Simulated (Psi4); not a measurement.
# Run report: SiHClF, excited-state calculation

The run: excited-state calculation of SiHClF, multiplicity 2, SMILES F[SiH]Cl. Method and program: TDA (X3LYP)/aug-pcseg-1, UKS (Psi4 1.11).

Some settings of this run were made unusual or wrong on purpose. The geometry comes from this level: GFN2-xTB.

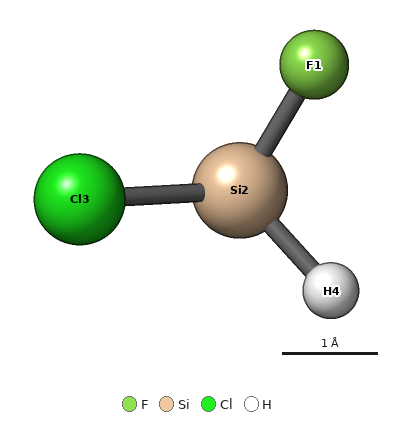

*The input geometry (ball-and-stick view, seen at a tilt; atoms are numbered from 1 in the order of the input).*

Outcome:

| quantity | value |
| --- | --- |
| outcome | converged |
| total energy | −844.334627 hartree |
| basis functions | 86 |
| ⟨S²⟩ | 0.752 |
| dipole moment | 1.59 D |
| lowest excitation | 4.52 eV |
| hardware | 1 thread of Intel Xeon (Sapphire Rapids), 16 GiB of memory available, shared host |
| wall time | 6.9 s |
| peak memory | 0.32 GiB |

What went wrong:

Some settings of this run were drawn to be unusual or wrong (dft_radial_points set to 8; dft_spherical_points set to 26; maxiter set to 60). It converged; results that depend on the unusual settings are not reference values.

Input (clfhsi.py):
```python
import psi4

psi4.set_memory(1600000000)
psi4.set_num_threads(1)
psi4.core.set_output_file('psi4.out', False)

geom = psi4.geometry("""
0 2
F     -1.87640356    -0.64687215     2.00783401
Si    -0.38718599    -0.42180577    -0.65656644
Cl     3.27419618    -1.03299989     0.14261763
H     -1.01060663     2.10167781    -1.49388519
units bohr
symmetry c1
no_reorient
no_com
""")

options = {'basis': 'aug-pcseg-1', 'reference': 'uks', 'scf_type': 'pk', 'tdscf_states': 3, 'tdscf_tda': True, 'dft_radial_points': 8, 'dft_spherical_points': 26, 'maxiter': 60}
psi4.set_options(options)

e_tot, wfn = psi4.energy('td-x3lyp', molecule=geom, return_wfn=True)
print('E =', round(e_tot, 9))
```

Command:
```bash
python clfhsi.py
```

What the program printed:
```
=> Loading Basis Set <=

    Name: AUG-PCSEG-1
    Role: ORBITAL
    Keyword: BASIS

         ---------------------------------------------------------
                                   SCF
                              UKS Reference
                        1 Threads,   1525 MiB Core
         ---------------------------------------------------------

  ==> Geometry <==

    Molecular point group: c1
    Full point group: C1

    Geometry (in Bohr), charge = 0, multiplicity = 2:

       Center              X                  Y                   Z               Mass
    ------------   -----------------  -----------------  -----------------  -----------------
         F           -1.876403560000    -0.646872150000     2.007834010000    18.998403162730
         SI          -0.387185990000    -0.421805770000    -0.656566440000    27.976926534650
         CL           3.274196180000    -1.032999890000     0.142617630000    34.968852682000
         H           -1.010606630000     2.101677810000    -1.493885190000     1.007825032230

  Running in c1 symmetry.

  Rotational constants: A =      0.49653  B =      0.12314  C =      0.10443 [cm^-1]
  Rotational constants: A =  14885.57920  B =   3691.62758  C =   3130.61570 [MHz]
  Nuclear repulsion =  141.879665284982622

  Charge       = 0
  Multiplicity = 2
  Electrons    = 41
  Nalpha       = 21
  Nbeta        = 20

  ==> Algorithm <==

  SCF Algorithm Type is PK.
  DIIS enabled.
  MOM disabled.
  Fractional occupation disabled.
  Guess Type is SAD.
  Energy threshold   = 1.00e-06
  Density threshold  = 1.00e-06
  Integral threshold = 1.00e-12

  ==> Primary Basis <==

  Basis Set: AUG-PCSEG-1
    Blend: AUG-PCSEG-1
    Number of shells: 36
    Number of basis functions: 86
    Number of Cartesian functions: 92
    Spherical Harmonics?: true
    Max angular momentum: 2

  ==> DFT Potential <==

   => LibXC <=

    Version 7.1.2

   => Composite Functional: X3LYP <=

    X3LYP Hyb-GGA Exchange-Correlation Functional

    Deriv               =              1
    GGA                 =           TRUE
    Meta                =          FALSE

    Exchange Hybrid     =           TRUE
    MP2 Hybrid          =          FALSE

   => Exchange Functionals <=

    0.0730   Slater exchange
    0.5424         Becke 88

   => Exact (HF) Exchange <=

    0.2180               HF

   => Correlation Functionals <=

    0.1290   Vosko, Wilk & Nusair (VWN5_RPA)
    0.8710   Lee, Yang & Parr

   => LibXC Density Thresholds  <==

    XC_HYB_GGA_XC_X3LYP:  1.00E-15

   => Molecular Quadrature <=

    Radial Scheme          =       TREUTLER
    Pruning Scheme         =           NONE
    Nuclear Scheme         =       TREUTLER

    Blocking Scheme        =         OCTREE
    BS radius alpha        =              1
    Pruning alpha          =              1
    Radial Points          =              8
    Spherical Points       =             26
    Total Points           =            830
    Total Blocks           =             14
    Max Points             =            105
    Max Functions          =             85
    Weights Tolerance      =       1.00E-15

  ==> Integral Setup <==

  Using in-core PK algorithm.
   Calculation information:
      Number of atoms:                   4
      Number of AO shells:              36
      Number of primitives:             73
      Number of atomic orbitals:        92
      Number of basis functions:        86

      Integral cutoff                 1.00e-12
      Number of threads:                 1

  Performing in-core PK
  Using 13998822 doubles for integral storage.
  We computed 213723 shell quartets total.
  Whereas there are 222111 unique shell quartets.

  ==> DiskJK: Disk-Based J/K Matrices <==

    J tasked:                  Yes
    K tasked:                  Yes
    wK tasked:                  No
    Memory [MiB]:             1142
    Schwarz Cutoff:          1E-12

  Cached 100.0% of DFT collocation blocks in 0.002 [GiB].

  Minimum eigenvalue in the overlap matrix is 9.3683570257E-04.
  Reciprocal condition number of the overlap matrix is 1.4245644296E-04.
    Using symmetric orthogonalization.

  ==> Pre-Iterations <==

  SCF Guess: Superposition of Atomic Densities via on-the-fly atomic UHF (no occupation information).

   -------------------------
    Irrep   Nso     Nmo
   -------------------------
     A         86      86
   -------------------------
    Total      86      86
   -------------------------

  ==> Iterations <==

                        Total Energy        Delta E     RMS |[F,P]|

   @UKS iter SAD:  -844.10576758204661   -8.44106e+02   0.00000e+00
   @UKS iter   1:  -844.25427394430483   -1.48506e-01   5.35423e-03 DIIS/ADIIS
   @UKS iter   2:  -844.11269842937315    1.41576e-01   9.54621e-03 DIIS/ADIIS
   @UKS iter   3:  -844.33250187038936   -2.19803e-01   7.07691e-04 DIIS/ADIIS
   @UKS iter   4:  -844.33446028081460   -1.95841e-03   1.93292e-04 DIIS/ADIIS
   @UKS iter   5:  -844.33461170499982   -1.51424e-04   5.15231e-05 DIIS
   @UKS iter   6:  -844.33462477666296   -1.30717e-05   2.06301e-05 DIIS
   @UKS iter   7:  -844.33462684030007   -2.06364e-06   3.16320e-06 DIIS
   @UKS iter   8:  -844.33462692448302   -8.41829e-08   9.04550e-07 DIIS
  Energy and wave function converged.

  ==> Post-Iterations <==

   Electrons on quadrature grid:
      Nalpha   =   20.7733062116 ; deviation = -2.267e-01
      Nbeta    =   19.7782258814 ; deviation = -2.218e-01
      Ntotal   =   40.5515320929 ; deviation = -4.485e-01

   @Spin Contamination Metric:   1.553146520E-03
   @S^2 Expected:                7.500000000E-01
   @S^2 Observed:                7.515531465E-01
   @S   Expected:                5.000000000E-01
   @S   Observed:                5.000000000E-01

    Orbital Energies [Eh]
    ---------------------

    Alpha Occupied:

       1A   -100.165425     2A    -65.340278     3A    -24.675136
       4A     -9.146279     5A     -7.119709     6A     -7.114679
       7A     -7.112145     8A     -5.340757     9A     -3.757070
      10A     -3.755952    11A     -3.752465    12A     -1.204469
      13A     -0.818021    14A     -0.567897    15A     -0.488752
      16A     -0.479085    17A     -0.466063    18A     -0.407153
      19A     -0.373196    20A     -0.366894    21A     -0.243996

    Alpha Virtual:

      22A     -0.025994    23A     -0.008788    24A     -0.000307
      25A      0.019703    26A      0.038284    27A      0.040651
      28A      0.046934    29A      0.061176    30A      0.072041
      31A      0.076372    32A      0.091707    33A      0.099913
      34A      0.112618    35A      0.138498    36A      0.142816
      37A      0.156103    38A      0.172910    39A      0.190455
      40A      0.198393    41A      0.213745    42A      0.222445
      43A      0.227104    44A      0.235617    45A      0.253877
      46A      0.274601    47A      0.281951    48A      0.296049
      49A      0.305228    50A      0.329215    51A      0.335361
      52A      0.366901    53A      0.465136    54A      0.476374
      55A      0.495135    56A      0.510846    57A      0.558613
      58A      0.585404    59A      0.626478    60A      0.652812
      61A      0.698913    62A      0.721885    63A      0.762397
      64A      0.810315    65A      0.843369    66A      0.864331
      67A      0.901809    68A      0.912691    69A      0.923888
      70A      0.949890    71A      0.963279    72A      0.985583
      73A      1.037483    74A      1.245092    75A      1.296927
      76A      1.321208    77A      1.858067    78A      1.968848
      79A      1.971478    80A      2.390905    81A      2.543230
      82A      2.773425    83A      2.787941    84A      2.814203
      85A      2.859861    86A      3.144640

    Beta Occupied:

       1A   -100.163986     2A    -65.336306     3A    -24.672793
       4A     -9.145715     5A     -7.118324     6A     -7.113162
       7A     -7.111599     8A     -5.336960     9A     -3.753970
      10A     -3.751593    11A     -3.747366    12A     -1.199917
      13A     -0.812014    14A     -0.556425    15A     -0.481993
      16A     -0.471679    17A     -0.456320    18A     -0.396304
      19A     -0.367692    20A     -0.359966

    Beta Virtual:

      21A     -0.123131    22A     -0.016209    23A     -0.003168
      24A      0.002289    25A      0.023424    26A      0.042859
      27A      0.047929    28A      0.049621    29A      0.063302
      30A      0.073129    31A      0.078008    32A      0.100723
      33A      0.105808    34A      0.118824    35A      0.140421
      36A      0.146072    37A      0.160271    38A      0.176716
      39A      0.193629    40A      0.201347    41A      0.220258
      42A      0.226088    43A      0.232165    44A      0.242770
      45A      0.258889    46A      0.277436    47A      0.284580
      48A      0.299352    49A      0.309080    50A      0.334041
      51A      0.345738    52A      0.372783    53A      0.472411
      54A      0.478436    55A      0.501686    56A      0.519694
      57A      0.563465    58A      0.602868    59A      0.635903
      60A      0.660251    61A      0.706128    62A      0.726896
      63A      0.768021    64A      0.828748    65A      0.848469
      66A      0.868025    67A      0.905339    68A      0.916715
      69A      0.931831    70A      0.960109    71A      0.970123
      72A      0.990164    73A      1.053319    74A      1.249854
      75A      1.302564    76A      1.323193    77A      1.860497
      78A      1.984074    79A      1.988149    80A      2.393972
      81A      2.558271    82A      2.775864    83A      2.790228
      84A      2.818546    85A      2.861028    86A      3.148846

    Final Occupation by Irrep:
              A
    DOCC [    20 ]
    SOCC [     1 ]
    NA   [    21 ]
    NB   [    20 ]

  @UKS Final Energy:  -844.33462692448302

   => Energetics <=

    Nuclear Repulsion Energy =            141.8796652849826216
    One-Electron Energy =               -1457.6249955025305098
    Two-Electron Energy =                 512.8668738578436432
    DFT Exchange-Correlation Energy =     -41.4561705647787875
    Empirical Dispersion Energy =           0.0000000000000000
    VV10 Nonlocal Energy =                  0.0000000000000000
    Total Energy =                       -844.3346269244830182

  UHF NO Occupations:
  HONO-2 :   19  A 1.9998960
  HONO-1 :   20  A 1.9994282
  HONO-0 :   21  A 1.0000000
  LUNO+0 :   22  A 0.0005718
  LUNO+1 :   23  A 0.0001040
  LUNO+2 :   24  A 0.0000346
  LUNO+3 :   25  A 0.0000292

Computation Completed

Properties will be evaluated at   0.000000,   0.000000,   0.000000 [a0]

Properties computed using the SCF density matrix

 Multipole Moments:

 ------------------------------------------------------------------------------------
     Multipole            Electronic (a.u.)      Nuclear  (a.u.)        Total (a.u.)
 ------------------------------------------------------------------------------------

 L = 1.  Multiply by 2.5417464519 to convert [e a0] to [Debye]
 Dipole X            :        -32.4738743           32.3424925           -0.1313817
 Dipole Y            :         27.3774275          -27.1864504            0.1909771
 Dipole Z            :        -10.3887083            9.8091904           -0.5795178
 Magnitude           :                                                    0.6241589

 ------------------------------------------------------------------------------------

	total time  =          1 seconds =       0.02 minutes

******************************************************************************************
**********                               WARNING                                **********
**********       The names of excited state variables changed between 1.5       **********
**********     and 1.6. For a quick solution, remove the symmetry specifier     **********
**********   from the variable name. For full details, see 'Notes on Psivars'   **********
**********                        in the documentation.                         **********
******************************************************************************************

         ---------------------------------------------------------
                         TDSCF excitation energies
         ---------------------------------------------------------

  ==> Options <==

     Residual threshold  : 1.0000e-04
     Initial guess       : denominators
     Reference           : UHF
     Solver type         : TDA (Davidson)

  ==> Requested Excitations <==

      3 singlet states with A symmetry

  ==> Seeking the lowest 3 singlet states with A symmetry

                         Generalized Davidson Solver

  ==> Options <==

    Max number of iterations        = 60
    Eigenvector tolerance           = 1.0000e-04
    Max number of expansion vectors = 600

  => Iterations <=
                           Max[D[value]]     Max[|R|]   # vectors
  DavidsonSolver iter   1:   1.93336e-01  4.75203e-02     12
  DavidsonSolver iter   2:   3.10822e-03  1.89309e-02     15
  DavidsonSolver iter   3:   3.31897e-04  4.52317e-03     18
  DavidsonSolver iter   4:   3.68604e-05  1.38613e-03     21
  DavidsonSolver iter   5:   3.28272e-06  3.55168e-04     24
  DavidsonSolver iter   6:   1.92060e-07  8.02309e-05     27      Converged

******************************************************************************************
**********                               WARNING                                **********
**********  Length-gauge rotatory strengths are **NOT** gauge-origin invariant  **********
******************************************************************************************

                                    Excitation Energy         Total Energy        Oscillator Strength             Rotatory Strength
     #   Sym: GS->ES (Trans)        au              eV              au          au (length)    au (velocity)    au (length)    au (velocity)
    ---- -------------------- --------------- --------------- --------------- --------------- --------------- --------------- ---------------
     1        A->A (1 A)       0.16624         4.52362        -844.16839       0.0331          0.0103         -0.0063          0.0281
     2        A->A (1 A)       0.18790         5.11314        -844.14672       0.0207          0.0059          0.0449          0.0144
     3        A->A (1 A)       0.18997         5.16922        -844.14466       0.0263          0.0179          0.0040         -0.0136

Contributing excitations
Only contributions with abs(coeff) > 1.00e-01 will be printed:

Excited State    1 (1 A):   0.16624 au   274.08 nm f = 0.0331
Alpha orbitals:
  Sums of squares: Xssq =  9.758589e-01
     21a (a) ->  22a (a)    0.976603 (95.375%)
Beta orbitals:
  Sums of squares: Xssq =  2.414109e-02
     20a (b) ->  21a (b)   -0.139506 ( 1.946%)

Excited State    2 (1 A):   0.18790 au   242.48 nm f = 0.0207
Alpha orbitals:
  Sums of squares: Xssq =  4.799671e-02
     21a (a) ->  22a (a)   -0.135009 ( 1.823%)
     21a (a) ->  23a (a)    0.128386 ( 1.648%)
Beta orbitals:
  Sums of squares: Xssq =  9.520033e-01
     19a (b) ->  21a (b)   -0.348148 (12.121%)
     20a (b) ->  21a (b)   -0.905319 (81.960%)

Excited State    3 (1 A):   0.18997 au   239.85 nm f = 0.0263
Alpha orbitals:
  Sums of squares: Xssq =  8.943287e-01
     21a (a) ->  23a (a)    0.905671 (82.024%)
     21a (a) ->  24a (a)    0.180558 ( 3.260%)
     21a (a) ->  28a (a)    0.134901 ( 1.820%)
Beta orbitals:
  Sums of squares: Xssq =  1.056713e-01
     19a (b) ->  21a (b)   -0.225850 ( 5.101%)
     20a (b) ->  21a (b)    0.225515 ( 5.086%)

******************************************************************************************
**********                               WARNING                                **********
**********       The names of excited state variables changed between 1.5       **********
**********     and 1.6. For a quick solution, remove the symmetry specifier     **********
**********   from the variable name. For full details, see 'Notes on Psivars'   **********
**********                        in the documentation.                         **********
******************************************************************************************
```

Standard output:
```
E = -844.334626924
```
